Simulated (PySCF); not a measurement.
**Single-point calculation, with input and output: C2H6O2**

C2H6O2, SMILES OCCO, computed with BHLYP/6-31G*, RKS (PySCF 2.14.0).

The geometry comes from this level: PBE0-D4/def2-TZVP.

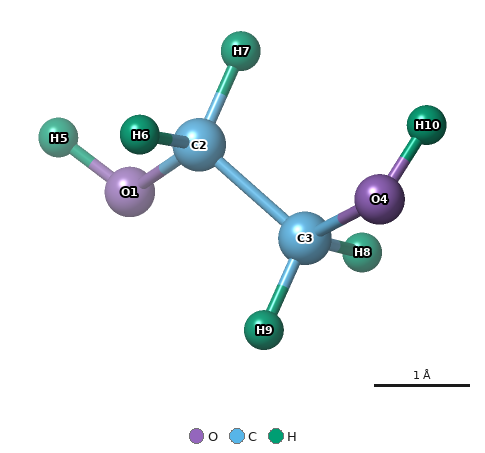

Figure 1. The structure as given in the input (ball-and-stick view, seen at a tilt; atoms are numbered from 1 in the order of the input).

**Key numbers**

```tsv
quantity	value
outcome	converged
total energy	−230.104548 hartree
basis functions	68
HOMO	−9.31 eV
LUMO	3.09 eV
dipole moment	2.36 D
hardware	1 thread of Intel Xeon @ 2.90GHz (Ice Lake), 32 GiB of memory available, shared host
wall time	13 s
peak memory	0.35 GiB
```

**Input file (input.py)**
```python
from pyscf import gto, dft

mol = gto.M(
    atom='''
O       -1.732000       0.054800      -0.233100
C       -0.380800       0.456800      -0.281400
C        0.425300      -0.548600       0.513500
O        1.797400      -0.224600       0.528400
H       -2.268700       0.718300      -0.670600
H       -0.233000       1.454800       0.151200
H       -0.009800       0.482600      -1.318200
H        0.244000      -1.555600       0.116200
H        0.091100      -0.540900       1.552900
H        2.149700      -0.348800      -0.356200
''',
    basis='6-31g*',
    verbose=3,
    charge=0,
    spin=0,
    max_memory=1860,
)

mf = dft.RKS(mol)
mf.xc = 'bhandhlyp'
mf.conv_tol = 1e-10
mf.grids.level = 5
mf.kernel()
if not mf.converged:
    mf = mf.newton().run(mf.mo_coeff, mf.mo_occ)

energy = mf.e_tot
print('Final energy', energy)
```

Command:
```bash
OMP_NUM_THREADS=1 python input.py
```

**Output**
```
[file] SyntaxWarning: invalid escape sequence '\W'
  S = {(paw_set(r)[0], bool(re.search(r"spin_orbit\W+true|paw_fr", str((r.get("files") or {}).get("input") or "")) or re.search("(?i)spin.orbit\W+(value\W+)?(true|yes)|value\W+spin-orbit", json.dumps(r.get("inputs"), default=str)))) for r in records}
converged SCF energy = -230.104547729564
Final energy -230.10454772956433
```

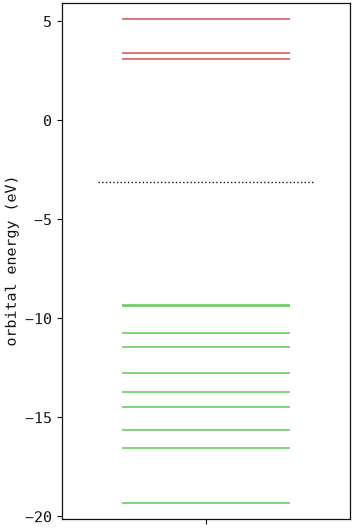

Figure 2. Orbital energies near the frontier; the dotted line parts filled from empty levels, and levels within 0.02 eV of each other stand side by side. Highest filled −9.31 eV, lowest empty 3.09 eV, 12.40 eV apart.
